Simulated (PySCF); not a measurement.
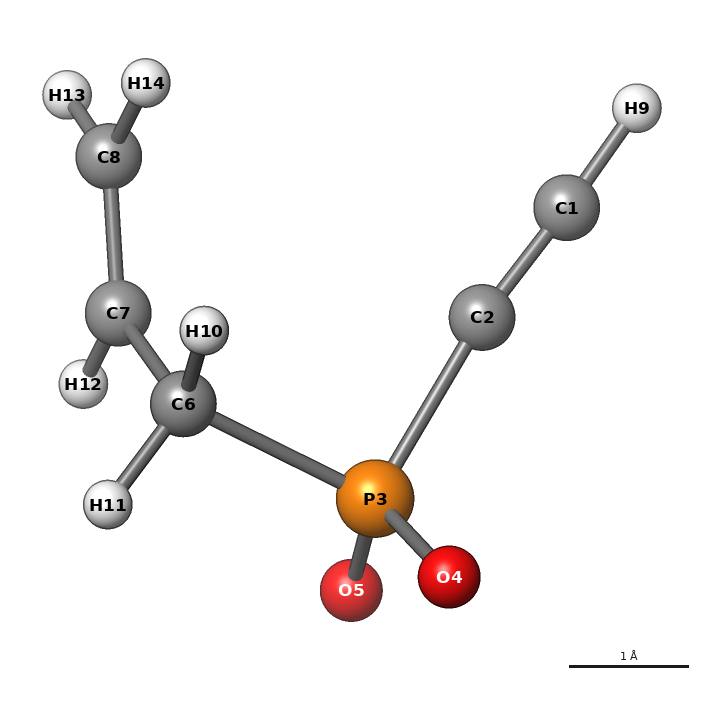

Orthographic view with a scale bar. Charge −1, singlet. Computed geometry: GFN2-xTB optimisation. No frequency run is at hand to confirm it as a minimum.

Write Cartesian coordinates in Å in the frame of the picture: x to the right, y up, z towards the viewer, origin at the mean of the atomic positions.

```xyz
14
C5H6O2P
C    2.44   1.00  -0.41
C    1.73   0.08  -0.14
P    0.83  -1.45   0.24
O    1.45  -2.11   1.42
O    0.63  -2.23  -1.02
C   -0.79  -0.65   0.77
C   -1.34   0.11  -0.36
C   -1.42   1.43  -0.42
H    3.03   1.84  -0.65
H   -0.61  -0.04   1.65
H   -1.43  -1.50   1.03
H   -1.63  -0.49  -1.22
H   -1.77   1.95  -1.30
H   -1.11   2.05   0.41
```

Timing: the TDDFT B3LYP/def2-SVPD run behind this (14 atoms in its input) took 39 s of wall time on one thread of Intel Xeon Platinum 8488C, with a peak memory of 0.82 GiB. The host was shared, so the time is rough.
